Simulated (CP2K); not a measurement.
# C3H8Si (SMILES CC(C)[SiH]) at PBE0/TZV2P-MOLOPT-PBE0-GTH (core potential)

What is the energy change on altering one bond length of C3H8Si at PBE0/TZV2P-MOLOPT-PBE0-GTH (core potential)? 

The calculation is run with CP2K 2026.2.

2 further runs of the same task are left out: 2 set aside as unsound or not needed. Runs told in other sessions of the task aren't counted.

### Step 1. The system as given

The species is C3H8Si (12 atoms), meant as a singlet with charge 0. As SMILES, `CC(C)[SiH]`. The shape is that of a PBE0-D4/def2-TZVP optimisation. This is one conformer, not always the lowest.

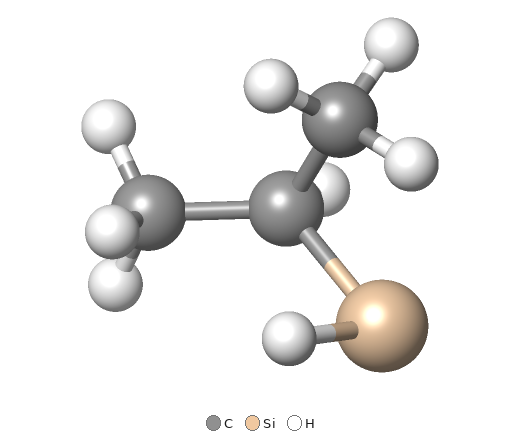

Viewed from a chosen angle; carbon grey, silicon light orange, hydrogen white.

### Step 2. The energy at PBE0/TZV2P-MOLOPT-PBE0-GTH (core potential)

The input, mol.inp:

```
&GLOBAL
  PROJECT mol
  RUN_TYPE ENERGY
  PRINT_LEVEL MEDIUM
&END GLOBAL
&FORCE_EVAL
  METHOD QUICKSTEP
  &DFT
    BASIS_SET_FILE_NAME BASIS_MOLOPT_UZH
    BASIS_SET_FILE_NAME BASIS_ADMM_UZH
    POTENTIAL_FILE_NAME POTENTIAL_UZH
    CHARGE 0
    MULTIPLICITY 1
    &QS
      METHOD GPW
      EPS_DEFAULT 1.0E-10
    &END QS
    # plane-wave cutoff in Ry
    &MGRID
      CUTOFF 400
      REL_CUTOFF 50
      NGRIDS 4
    &END MGRID
    &POISSON
      PERIODIC NONE
      POISSON_SOLVER MULTIPOLE
    &END POISSON
    # self-consistent field
    &SCF
      SCF_GUESS ATOMIC
      EPS_SCF 1.0E-06
      MAX_SCF 80
      ADDED_MOS 5
      &DIAGONALIZATION
        ALGORITHM STANDARD
      &END DIAGONALIZATION
      &MIXING
        METHOD DIRECT_P_MIXING
        ALPHA 0.4
      &END MIXING
    &END SCF
    # functional
    &XC
      &XC_FUNCTIONAL
        &PBE
          SCALE_X 0.75
          SCALE_C 1.0
        &END PBE
      &END XC_FUNCTIONAL
      # exact exchange
      &HF
        FRACTION 0.25
        &SCREENING
          EPS_SCHWARZ 1.0E-09
          SCREEN_ON_INITIAL_P F
        &END SCREENING
        &INTERACTION_POTENTIAL
          POTENTIAL_TYPE COULOMB
        &END INTERACTION_POTENTIAL
        &MEMORY
          MAX_MEMORY 1050
        &END MEMORY
      &END HF
    &END XC
    &AUXILIARY_DENSITY_MATRIX_METHOD
      ADMM_TYPE ADMMS
      EXCH_CORRECTION_FUNC PBEX
    &END AUXILIARY_DENSITY_MATRIX_METHOD
    &PRINT
      &MOMENTS
        PERIODIC F
        REFERENCE COM
        MAX_MOMENT 1
      &END MOMENTS
      &MO ON
        ENERGIES T
        OCCUPATION_NUMBERS T
        NDIGITS 6
        &EACH
          QS_SCF 0
        &END EACH
        ADD_LAST NUMERIC
      &END MO
      &HIRSHFELD OFF
      &END HIRSHFELD
    &END PRINT
  &END DFT
  # structure
  &SUBSYS
    &CELL
      ABC [angstrom] 10.7 10 10.7
      PERIODIC NONE
    &END CELL
    &COORD
      C     -0.253100     0.907000    -1.062800
      C      0.097600    -0.436300    -0.460200
      C      0.789900    -0.357500     0.904100
      Si    -1.169000    -1.505700     0.467600
      H     -0.840100     0.787500    -1.976500
      H     -0.850600     1.498900    -0.364400
      H      0.640200     1.486400    -1.322400
      H      0.694200    -1.034400    -1.150400
      H      0.750400     0.645900     1.325000
      H      0.284700    -1.010900     1.698600
      H      1.807500    -0.747500     0.908500
      H     -1.874800    -0.288600     1.067000
    &END COORD
    &TOPOLOGY
      &CENTER_COORDINATES
      &END CENTER_COORDINATES
    &END TOPOLOGY
    &KIND C
      BASIS_SET ORB TZV2P-MOLOPT-PBE0-GTH-q4
      BASIS_SET AUX_FIT admm-tzp-q4
      POTENTIAL GTH-PBE0-q4
    &END KIND
    &KIND Si
      BASIS_SET ORB TZV2P-MOLOPT-PBE0-GTH-q4
      BASIS_SET AUX_FIT admm-tzp-q4
      POTENTIAL GTH-PBE0-q4
    &END KIND
    &KIND H
      BASIS_SET ORB TZV2P-MOLOPT-PBE0-GTH-q1
      BASIS_SET AUX_FIT admm-tzp-q1
      POTENTIAL GTH-PBE0-q1
    &END KIND
  &END SUBSYS
&END FORCE_EVAL
```

Started as:

```bash
$ OMP_NUM_THREADS=1 cp2k.psmp -i mol.inp > mol.out 2>&1
```

The program printed:

```text
CP2K| version string:                                       CP2K version 2026.2
[...]
 GLOBAL| Method name                                                        CP2K
[...]
 GLOBAL| Run type                                                         ENERGY
[...]
 DFT| Spin restricted Kohn-Sham (RKS) calculation                            RKS
 DFT| Multiplicity                                                             1
[...]
 DFT| Charge                                                                   0
[...]
 FUNCTIONAL| PBE:
 QS| Method:                                                                 GPW
[...]
 QS| Density cutoff [a.u.]:                                                200.0
[...]
 QS| Relative density cutoff [a.u.]:                                        25.0
[...]
                             - Atoms:                                         12
[...]
                             - Spherical basis functions:                    228
[...]
 Number of electrons:                                                         24
[...]
     1 P_Mix/Diag. 0.40E+00    6.3     2.30423163       -22.8774768671 -2.29E+01
[...]
    16 DIIS/Diag.  0.39E-06    3.9     0.00000037       -25.6932111171 -2.83E-12
  *** SCF run converged in    16 steps ***
[...]
  Overlap energy of the core charge distribution:               0.00000212916951
  Self energy of the core charge distribution:                -61.18337381644238
  Core Hamiltonian energy:                                     18.62861542703745
  Hartree energy:                                              26.13904884329145
  Exchange-correlation energy:                                 -7.15123158439141
  Hartree-Fock Exchange energy:                                -2.12627211575347
  Total energy:                                               -25.69321111708885
[...]
                     Mulliken Population Analysis
 #  Atom  Element  Kind  Atomic population                           Net charge
       1     C        1          4.149632                             -0.149632
       2     C        1          4.189004                             -0.189004
       3     C        1          4.112285                             -0.112285
       4     Si       2          3.876880                              0.123120
       5     H        3          0.944170                              0.055830
       6     H        3          0.941333                              0.058667
       7     H        3          0.953036                              0.046964
       8     H        3          0.935718                              0.064282
       9     H        3          0.919798                              0.080202
      10     H        3          0.956656                              0.043344
      11     H        3          0.924408                              0.075592
      12     H        3          1.097081                             -0.097081
[...]
 ENERGY| Total FORCE_EVAL ( QS ) energy [hartree]            -25.693211117088847
[...]
```

Wall time 67 s (1 thread of Arm Neoverse V1, shared host); peak memory 1.1 GiB.

### Step 3. The distorted shape, same level

The input, run.inp:

```
&global
  project_name run
  run_type ENERGY
  print_level MEDIUM
&end global

&force_eval
  method Quickstep
  &dft
    basis_set_file_name BASIS_MOLOPT_UZH
    basis_set_file_name BASIS_ADMM_UZH
    potential_file_name POTENTIAL_UZH
    &qs
      method GPW
      eps_default 1.0E-10
    &end qs
    &mgrid
      cutoff 400
      rel_cutoff 50
      ngrids 4
    &end mgrid
    &poisson
      periodic NONE
      poisson_solver MULTIPOLE
    &end poisson
    &scf
      scf_guess ATOMIC
      eps_scf 1.0E-06
      max_scf 100
      added_mos 10
      &diagonalization
        algorithm STANDARD
      &end diagonalization
      &mixing
        method DIRECT_P_MIXING
        alpha 0.4
      &end mixing
    &end scf
    &xc
      &xc_functional
        &pbe
          scale_x 0.75
          scale_c 1.0
        &end pbe
      &end xc_functional
      &hf
        fraction 0.25
        &screening
          eps_schwarz 1.0E-09
        &end screening
        &memory
          max_memory 1050
        &end memory
      &end hf
    &end xc
    &auxiliary_density_matrix_method
      admm_type ADMMS
      exch_correction_func PBEX
    &end auxiliary_density_matrix_method
    &print
      &moments
        periodic F
        reference COM
        max_moment 1
      &end moments
      &mo ON
        energies T
        occupation_numbers T
        ndigits 6
        &each
          qs_scf 0
        &end each
        add_last NUMERIC
      &end mo
      &hirshfeld OFF
      &end hirshfeld
    &end print
  &end dft
  &subsys
    &cell
      abc 10.9 10 10.7
      periodic NONE
    &end cell
    &coord
      C     -0.041357     0.541865    -1.242623
      C      0.309343    -0.801435    -0.640023
      C      1.001643    -0.722635     0.724277
      Si    -0.957257    -1.870835     0.287777
      H     -0.628357     0.422365    -2.156323
      H     -0.638857     1.133765    -0.544223
      H      0.851943     1.121265    -1.502223
      H      0.905943    -1.399535    -1.330223
      H      0.962143     0.280765     1.145177
      H      0.496443    -1.376035     1.518777
      H      2.019243    -1.112635     0.728677
      H     -1.874800    -0.288600     1.067000
    &end coord
    &topology
      &center_coordinates
      &end center_coordinates
    &end topology
    &kind C
      basis_set ORB TZV2P-MOLOPT-PBE0-GTH-q4
      basis_set AUX_FIT admm-tzp-q4
      potential GTH-PBE0-q4
    &end kind
    &kind Si
      basis_set ORB TZV2P-MOLOPT-PBE0-GTH-q4
      basis_set AUX_FIT admm-tzp-q4
      potential GTH-PBE0-q4
    &end kind
    &kind H
      basis_set ORB TZV2P-MOLOPT-PBE0-GTH-q1
      basis_set AUX_FIT admm-tzp-q1
      potential GTH-PBE0-q1
    &end kind
  &end subsys
&end force_eval
```

Started as:

```bash
$ OMP_NUM_THREADS=1 cp2k.psmp -i run.inp > run.out 2>&1
```

The program printed, cut to the lines that bear on the results:

```text
CP2K| version string:                                       CP2K version 2026.2
[...]
 GLOBAL| Method name                                                        CP2K
[...]
 GLOBAL| Run type                                                         ENERGY
[...]
 DFT| Spin restricted Kohn-Sham (RKS) calculation                            RKS
 DFT| Multiplicity                                                             1
[...]
 DFT| Charge                                                                   0
[...]
 FUNCTIONAL| PBE:
 QS| Method:                                                                 GPW
[...]
 QS| Density cutoff [a.u.]:                                                200.0
[...]
 QS| Relative density cutoff [a.u.]:                                        25.0
[...]
                             - Atoms:                                         12
[...]
                             - Spherical basis functions:                    228
[...]
 Number of electrons:                                                         24
[...]
     1 P_Mix/Diag. 0.40E+00    6.1     2.48167722       -22.7441188907 -2.27E+01
[...]
    16 DIIS/Diag.  0.37E-06    3.9     0.00000032       -25.6621953318 -2.72E-12
  *** SCF run converged in    16 steps ***
[...]
  Overlap energy of the core charge distribution:               0.00000212443734
  Self energy of the core charge distribution:                -61.18337381644238
  Core Hamiltonian energy:                                     18.46774359146631
  Hartree energy:                                              26.25735697632780
  Exchange-correlation energy:                                 -7.09821302524769
  Hartree-Fock Exchange energy:                                -2.10571118232668
  Total energy:                                               -25.66219533178530
[...]
                     Mulliken Population Analysis
 #  Atom  Element  Kind  Atomic population                           Net charge
       1     C        1          4.147889                             -0.147889
       2     C        1          4.186908                             -0.186908
       3     C        1          4.116612                             -0.116612
[...]
 ENERGY| Total FORCE_EVAL ( QS ) energy [hartree]            -25.662195331785302
[...]
```

It took 66 s on 1 thread of Arm Neoverse V1, shared host; peak memory 1.1 GiB.

### Step 4. What came out

At PBE0/TZV2P-MOLOPT-PBE0-GTH (core potential):

| quantity | value |
| --- | --- |
| first shape: total energy | -25.69321 Eh |
| first shape: dipole moment | 1.98 D |
| first shape: HOMO energy | -6.09 eV |
| first shape: LUMO energy | -1.29 eV |
| first shape: HOMO–LUMO gap | 4.80 eV |
| distorted shape: total energy | -25.66220 Eh |
| distorted shape: dipole moment | 2.32 D |
| distorted shape: HOMO energy | -6.21 eV |
| distorted shape: LUMO energy | -1.45 eV |
| distorted shape: HOMO–LUMO gap | 4.76 eV |
| energy change with the Si4–H12 bond stretched from 1.529 to 1.988 Å | 0.844 eV |

**Reading.** With the Si4–H12 bond stretched from 1.529 to 1.988 Å the energy rises by 0.84 eV (19.5 kcal/mol).
